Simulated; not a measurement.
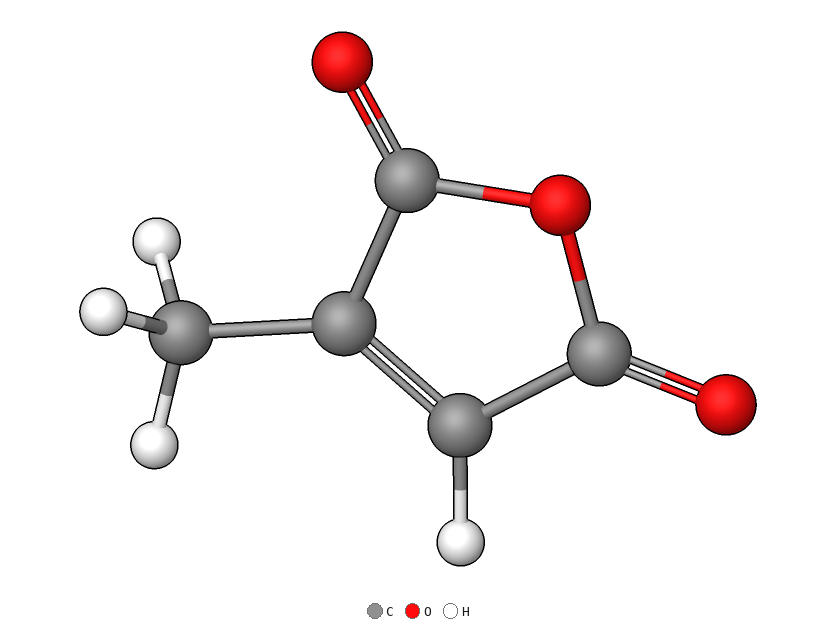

Sticks follow a distance rule. Harmonic vibrations computed with RKS PBE0-D4/def2-TZVP at a stationary point of the same level.

Q: Minimum or transition state?

A: A minimum: no imaginary frequency, and the lowest mode lies at 112 cm⁻¹.

Q: List the wavenumbers.

A: 30 modes: 112, 161, 182, 254, 380, 405, 579, 611, 666, 721, 798, 804, 903, 941, 1004, 1036, 1057, 1193, 1288, 1340, 1412, 1460, 1467, 1728, 1871, 1938, 3060, 3120, 3163, 3259 cm⁻¹.

Cost: the PBE0-D4/def2-TZVP vibrational analysis behind this took 1.7 min of wall time on one NVIDIA H100 GPU, with 2 threads of AMD EPYC 7R13. Shared host and GPU; development build.
